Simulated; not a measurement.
**Run report: PaB, single-point calculation (part 1 of 2)**

The run: single-point calculation of PaB (P-6m2, 2 atoms in the cell). Method and program: DFT, r2SCAN, plane waves, PAW, Ueff = 4 eV on Pa f, spin-polarised.

The structure was built on a prototype by a generator; it need not be a known phase.

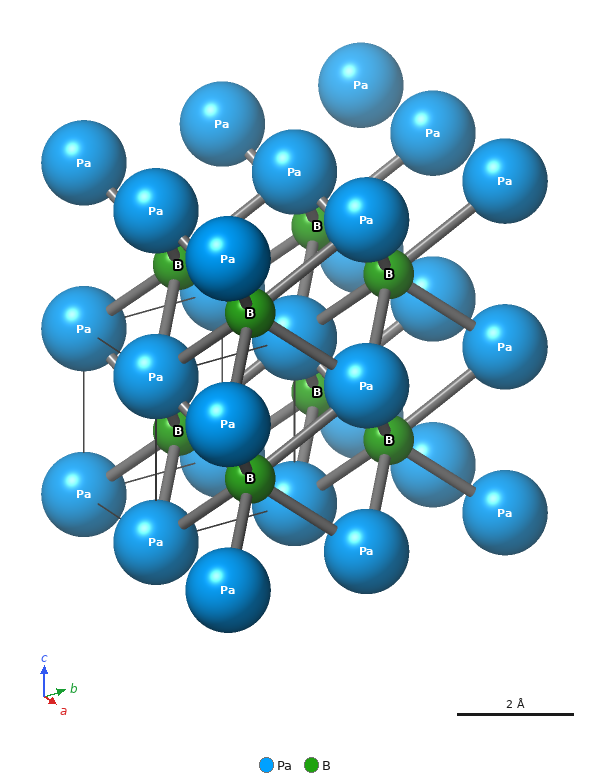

**Figure 1.** The structure as given in the input (ball-and-stick view of the cell of the calculation, repeated 2 × 2 × 2, seen slightly off an axis). Near neighbours in the crystal (not all of them lie inside the picture): Pa has 6 B at 2.60 Å; B has 6 Pa at 2.60 Å.

Input file
```yaml
crystal:
  lattice:
    - [3.709749551513, 2.886746732984e-11, 0.0]
    - [-1.854874775782, 3.212737353274, 0.0]
    - [0.0, 0.0, 2.9584633086]
  atoms:
    - { symbol: Pa, position: [-3.700743415525e-17, 0.0, 0.0], spin: 2.0 }
    - { symbol: B, position: [0.6666666666667, 0.3333333333333, 0.5] }
basis:
  ecutwfc: 500
  ecutrho_ratio: 4
kpoints:
  mp_grid: { grid: [10, 10, 12] }
hamiltonian:
  xc: r2scan
  hubbard: { sites: [{ species: Pa, l: f, u_eff: 4.0 }], double_counting: fll }
scf:
  occupations: { method: gaussian, width: 0.05 }
output:
  forces: true
  stress: true
  write_density: true
  write_potential: true
  elf: true
  volumetric_format: npy
magnetization:
  spin_polarized: true
```

Launched with:
```bash
dft run input.yaml --threads 2 --pin off --max-ram 3072MiB --backend cpu --events-out ev --progress --plain --runs-dir out
```

The program's output
```
Pa: projections on atomic orbitals take those of the free atom [Xe 4f14 5d10] 5f2 6s2 6p6 6d1 7s2, of charge +0.00 (hamiltonian.pseudopotentials.projection_atoms); the dataset's partial waves leave at most 6.5e-5 of an orbital's norm unspanned inside its sphere
B: projections on atomic orbitals take those of the free atom [He] 2s2 2p1, of charge +0.00 (hamiltonian.pseudopotentials.projection_atoms); the dataset's partial waves leave at most 3.0e-9 of an orbital's norm unspanned inside its sphere
band count auto-derived: 18, from the close of a first SCF at 13 (N_el = 16.0; filled up to band 8; 13 by the electrons, moments and atoms)
Engine: dft, aarch64-unknown-linux-gnu
Pseudopotentials: kind: paw
Pseudopotential: Pa, paw, valence charge 13, recommended cutoff 500 eV (meta_gga), Pa.paw
Pseudopotential: B, paw, valence charge 3, recommended cutoff 500 eV (meta_gga), B.paw
Functional definition: r2SCAN
  parameter k0 = 0.174
  parameter k1 = 0.065
  parameter a1 = 4.9479
  exchange = r2scan_x(k0 = k0, k1 = k1, a1 = a1)
  correlation = r2scan_c
Crystal: 2 atoms, lattice volume = 35.260 Å³
Basis set: ecut = 500 eV, 899 PW (Γ), exchange–correlation on 120×120×96 points (64 copies of the dense FFT grid, shifted against one another)
Bands: 13, of which v1, the nominal top of the filled ones, is band 8 counted from 1 (7 counted from 0)
Symmetry: 12 space group operations
Space group: P-6m2 (ITA 187), of the structure as read, at distance tolerance 3.3e-5 Å
Magnetic group: BNS 187.209 (UNI 1439), of the structure as read, at distance tolerance 3.3e-5 Å
k-points: 98 of 1200 (time reversal used)
Non-local potential: Pa, projectors of the file, l = 0: 3, l = 1: 2, l = 2: 2, l = 3: 3
Non-local potential: B, projectors of the file, l = 0: 2, l = 1: 2, l = 2: 1
PAW form: soft (Blöchl's): semilocal exchange-correlation on the pseudo side does not see the compensation charge
PAW frozen core: Pa, regenerated for the run's functional (the file was generated under x = pbe(κ = 0.804, μ = 0.2195149727645171), c = pbe(β = 0.06672455060314922))
PAW frozen core: B, regenerated for the run's functional (the file was generated under x = pbe(κ = 0.804, μ = 0.2195149727645171), c = pbe(β = 0.06672455060314922))
PAW one-centre angular grid: Pa, 2702 points (default); XC on 160 Gauss nodes
PAW one-centre angular grid: B, 302 points (default); XC on 160 Gauss nodes
Initial density: superposition of atomic densities (chi_scale 0.1, normalization cell)
Starting moments: Σ|m| = 2 μB on 1 of 2 sites
Initial wavefunctions: pseudopotential atomic-orbital guess
Functional: x = r2scan, c = r2scan; τ floored in thin density (d = 2e-4 eV/Å³)
SCF iter   1: F=—  HF=-13813.259271 eV  |F-HF|=—  |Δ(HF+E_count)|=         —  Δρ=9.41e-2 (↑9.41e-2 ↓5.43e-2)  dr2=1.07e1  dr2_τ=1.05e-1  dr2_m=5.28e-1  M=0.304 μB ∫|m|=0.355 μB  β_m=0.30  ethr=3.10e-3  ⟨swp⟩=5.2  Hψ=13747  notcnv=0
preconditioner: auto → none  [metal: Δε(μ)=0.010 eV  Ē_g=13.160 eV  σ=0.050 eV  W_gap=0.11  n_scr=8 (ndim 8)  ℏωp=23.4 eV  f_vac=0.000  D(μ)=1.47/eV (n_scr^D=8)  sad-step TF]
SCF iter   2: F=—  HF=-13811.998206 eV  |F-HF|=—  |Δ(HF+E_count)|=    1.26e0  Δρ=6.23e-2 (↑6.23e-2 ↓3.56e-2)  dr2=4.31e0  dr2_τ=1.65e-2  dr2_m=2.46e-1  M=0.319 μB ∫|m|=0.365 μB  β_m=0.30  ethr=3.10e-3  ⟨swp⟩=2.4  Hψ=6476  notcnv=0  defer=173  κ⁻¹=1.0e0(r=1)
SCF iter   3: F=—  HF=-13811.164750 eV  |F-HF|=—  |Δ(HF+E_count)|=   8.33e-1  Δρ=1.89e-2 (↑1.54e-2 ↓1.89e-2)  dr2=1.64e-1  dr2_τ=2.22e-2  dr2_m=6.69e-2  M=0.479 μB ∫|m|=0.514 μB  β_m=0.30  ethr=3.10e-3  ⟨swp⟩=5.6  Hψ=7345  notcnv=0  defer=174  κ⁻¹=7.4e-3(r=2)
SCF iter   4: F=—  HF=-13811.276634 eV  |F-HF|=—  |Δ(HF+E_count)|=   1.12e-1  Δρ=1.46e-2 (↑1.46e-2 ↓1.20e-2)  dr2=5.07e-2  dr2_τ=1.10e-3  dr2_m=4.73e-2  M=0.400 μB ∫|m|=0.432 μB  β_m=0.30  ethr=1.02e-3  ⟨swp⟩=3.3  Hψ=6233  notcnv=0  defer=166  κ⁻¹=4.2e-3(r=3)
SCF iter   5: F=—  HF=-13811.328381 eV  |F-HF|=—  |Δ(HF+E_count)|=   5.17e-2  Δρ=9.86e-3 (↑8.99e-3 ↓9.86e-3)  dr2=4.89e-3  dr2_τ=3.08e-4  dr2_m=2.70e-2  M=0.361 μB ∫|m|=0.396 μB  β_m=0.30  ethr=3.17e-4  ⟨swp⟩=3.7  Hψ=5162  notcnv=0  defer=166  κ⁻¹=1.5e-4(r=4)
SCF iter   6: F=—  HF=-13811.360983 eV  |F-HF|=—  |Δ(HF+E_count)|=   3.26e-2  Δρ=7.55e-3 (↑7.41e-3 ↓7.55e-3)  dr2=3.33e-4  dr2_τ=1.29e-4  dr2_m=1.79e-2  M=0.313 μB ∫|m|=0.352 μB  β_m=0.30  ethr=3.05e-5  ⟨swp⟩=2.9  Hψ=5047  notcnv=0  defer=167  κ⁻¹=2.3e-5(r=5)
SCF iter   7: F=—  HF=-13811.378219 eV  |F-HF|=—  |Δ(HF+E_count)|=   1.72e-2  Δρ=6.11e-3 (↑6.08e-3 ↓6.11e-3)  dr2=8.08e-5  dr2_τ=6.56e-5  dr2_m=1.20e-2  M=0.276 μB ∫|m|=0.318 μB  β_m=0.30  ethr=2.08e-6  ⟨swp⟩=2.2  Hψ=4369  notcnv=0  defer=166  κ⁻¹=3.6e-6(r=6)
SCF iter   8: F=—  HF=-13811.388823 eV  |F-HF|=—  |Δ(HF+E_count)|=   1.06e-2  Δρ=4.97e-3 (↑4.88e-3 ↓4.97e-3)  dr2=1.33e-5  dr2_τ=3.69e-5  dr2_m=7.85e-3  M=0.251 μB ∫|m|=0.293 μB  β_m=0.66  ethr=5.05e-7  ⟨swp⟩=2.7  Hψ=4750  notcnv=0  defer=166
Mixer restart at iter 8: flushing history
spin-set hold released at iteration 8 (site moments contracting): the magnetisation degrees of freedom join the quasi-Newton model from the next iteration; the mixer history was flushed
SCF iter   9: F=—  HF=-13811.398879 eV  |F-HF|=—  |Δ(HF+E_count)|=   1.01e-2  Δρ=2.46e-3 (↑2.46e-3 ↓2.38e-3)  dr2=1.19e-5  dr2_τ=1.86e-5  dr2_m=1.89e-3  M=0.227 μB ∫|m|=0.263 μB  β_m=1.20  ethr=8.28e-8  ⟨swp⟩=3.0  Hψ=5590  notcnv=0  defer=166  κ⁻¹=1.0e0(r=1)
SCF iter  10: F=—  HF=-13811.404100 eV  |F-HF|=—  |Δ(HF+E_count)|=   5.22e-3  Δρ=4.17e-4 (↑3.89e-4 ↓4.17e-4)  dr2=1.19e-5  dr2_τ=2.31e-6  dr2_m=4.88e-5  M=0.197 μB ∫|m|=0.216 μB  β_m=1.20  ethr=7.44e-8  ⟨swp⟩=3.9  Hψ=6834  notcnv=0  defer=167  κ⁻¹=4.1e-2(r=2)
SCF iter  11: F=—  HF=-13811.406332 eV  |F-HF|=—  |Δ(HF+E_count)|=   2.23e-3  Δρ=2.94e-4 (↑2.94e-4 ↓2.19e-4)  dr2=1.29e-5  dr2_τ=9.93e-7  dr2_m=1.71e-5  M=0.175 μB ∫|m|=0.182 μB  β_m=1.20  ethr=7.44e-8  ⟨swp⟩=3.2  Hψ=5504  notcnv=0  defer=164  κ⁻¹=2.3e-2(r=3)
SCF iter  12: F=—  HF=-13811.406997 eV  |F-HF|=—  |Δ(HF+E_count)|=   6.65e-4  Δρ=1.63e-4 (↑1.50e-4 ↓1.63e-4)  dr2=7.76e-6  dr2_τ=3.44e-7  dr2_m=4.87e-6  M=0.160 μB ∫|m|=0.164 μB  β_m=1.20  ethr=7.44e-8  ⟨swp⟩=3.0  Hψ=4921  notcnv=0  defer=163  κ⁻¹=2.4e-3(r=4)
SCF iter  13: F=—  HF=-13811.407356 eV  |F-HF|=—  |Δ(HF+E_count)|=   3.60e-4  Δρ=1.28e-4 (↑1.28e-4 ↓5.45e-5)  dr2=5.99e-6  dr2_τ=1.71e-7  dr2_m=1.51e-6  M=0.145 μB ∫|m|=0.152 μB  β_m=1.20  ethr=4.85e-8  ⟨swp⟩=3.2  Hψ=5205  notcnv=0  defer=164  κ⁻¹=8.0e-4(r=5)
SCF iter  14: F=—  HF=-13811.407446 eV  |F-HF|=—  |Δ(HF+E_count)|=   8.96e-5  Δρ=6.88e-5 (↑6.88e-5 ↓6.62e-5)  dr2=5.32e-7  dr2_τ=1.16e-7  dr2_m=1.28e-6  M=0.139 μB ∫|m|=0.143 μB  β_m=1.20  ethr=3.74e-8  ⟨swp⟩=2.7  Hψ=4372  notcnv=0  defer=164  κ⁻¹=6.2e-4(r=6)
SCF iter  15: F=—  HF=-13811.407462 eV  |F-HF|=—  |Δ(HF+E_count)|=   1.55e-5  Δρ=2.30e-5 (↑2.30e-5 ↓1.62e-5)  dr2=1.51e-7  dr2_τ=9.30e-9  dr2_m=7.98e-8  M=0.139 μB ∫|m|=0.141 μB  β_m=1.20  ethr=3.32e-9  ⟨swp⟩=3.0  Hψ=4820  notcnv=0  defer=164  κ⁻¹=2.2e-4(r=7)
SCF iter  16: F=—  HF=-13811.407464 eV  |F-HF|=—  |Δ(HF+E_count)|=   2.42e-6  Δρ=9.45e-6 (↑8.31e-6 ↓9.45e-6)  dr2=2.98e-8  dr2_τ=1.10e-9  dr2_m=1.23e-8  M=0.139 μB ∫|m|=0.141 μB  β_m=1.20  ethr=6.25e-10  ⟨swp⟩=11.6  Hψ=16369  notcnv=0  κ⁻¹=2.4e-5(r=8)
SCF iter  17: F=—  HF=-13811.407465 eV  |F-HF|=—  |Δ(HF+E_count)|=   1.19e-6  Δρ=4.81e-6 (↑4.81e-6 ↓3.76e-6)  dr2=8.31e-9  dr2_τ=3.37e-10  dr2_m=3.54e-9  M=0.139 μB ∫|m|=0.140 μB  β_m=1.20  ethr=1.86e-10  ⟨swp⟩=5.9  Hψ=12019  notcnv=0  κ⁻¹=1.9e-5(r=8)
SCF iter  18: F=-13811.407465 eV  HF=-13811.407465 eV  |F-HF|=7.18e-9  |Δ(HF+E_count)|=   1.70e-7  Δρ=2.49e-6 (↑2.49e-6 ↓1.65e-6)  dr2=2.41e-9  dr2_τ=5.08e-11  dr2_m=6.33e-10  M=0.139 μB ∫|m|=0.140 μB  ethr=5.19e-11  ⟨swp⟩=5.0  Hψ=10704  notcnv=0
SCF 1, on 13 bands, converged in 18 iterations: F = -13811.407465 eV; the run's SCF on all bands comes behind
  greatest PAW one-centre occupation: 0.978 electrons in one spin orbital (limit 2), on the Pa atom at site 0 (counted from 0), in its partial waves of l = 0
The result of the SCF on 13 bands, without a stress, told ahead of the SCF on all bands, whose result is the run's:
SCF converged after 18 iterations
Magnetization: 0.1386 μB (8.0693 up, 7.9307 down)
Absolute magnetization: 0.1404 μB (∫|ρ↑−ρ↓|, with the PAW one-centre terms)
Spin contamination: 0.0071 ħ² per cell (⟨S²⟩ above its minimum at these occupations)
Per-site moments (μB) at R_I (Å): [(0.08166259229106644, 1.0737320484835298), (0.0033122598530612945, 1.0737320484835298)]
Free energy (F): -13811.407465 eV
Harris-Foulkes:  -13811.407465 eV  (|F-HF|=7.18e-9)
Internal energy: -13811.405251 eV  (E = F + TS)
E sigma→0 (E₀):  -13811.406358 eV
Entropy (-TS):   -0.002214 eV (-1.107 meV/atom)
Fermi energy:    16.267668 eV
--- Per-component energies (eV) ---
  E_band       = 27.071179
  E_kinetic    = 297.427649
  E_local      = -377.109808  (includes V_loc(G=0)·N_el)
  E_nonlocal   = 185.265392
  E_hartree    = 119.446503
  E_xc         = -255.468009
  E_vxc        = -241.079669  (∫ρ·V_xc dr)
  E_hubbard    = 2.143524  (on-site DFT+U / exact-exchange correction)
  E_vhub       = 1.917836  (the Hubbard potential's part of the band-sum identity)
  E_paw        = -12555.654714  (= ΣΔE_a)
  E_vpaw       = -90.480057  (= ΣTr[D̂ρ^β])
  E_aug_tail   = -0.000000  (compensation charges beyond the density's cutoff)
  E_vtau       = 12.236458  (kinetic-family band-sum trace: ∫τ·v_τ [+ j·A + Jᵃ·Aᵃ] dr)
  E_ewald      = -1227.634292
  E_core_change = 0.178503  (= ΣΔE_core)
  E_smearing   = -0.002214  (= −TS)
  E_closure    = 0.000000  (closes the sum)
  Σ components = -13811.407465   (vs F -13811.407465, Δ=0.00e0)
--- Forces (eV/Å), atoms counted from 1 ---
  atom   1  Pa    -0.00000000    -0.00000000     0.00000000
  atom   2  B     -0.00000000    -0.00000000     0.00000000
  max |Σ_I F_I| component: 4.26e-16 eV/Å
--- Band table (eV; the first three rows and the last of 196) ---
  k-point 0 ↑: bands = ["-28.0085", "-3.4742", "-3.4742", "-1.6364", "7.2580", "13.9345", "13.9355", "13.9355", "16.9532", "17.3963", "17.3963", "17.7846", "18.3877"]
  k-point 1 ↑: bands = ["-27.9766", "-3.4361", "-3.4361", "-2.0632", "7.5019", "13.9948", "13.9948", "14.3839", "16.9788", "17.3916", "17.3916", "17.5425", "18.3735"]
```

Run time: the run behind this (2 atoms in its input) took 41 s of wall time on 2 threads of Arm Neoverse V2, with a peak memory of 0.63 GiB. The host was shared with other jobs. The program was a development build.
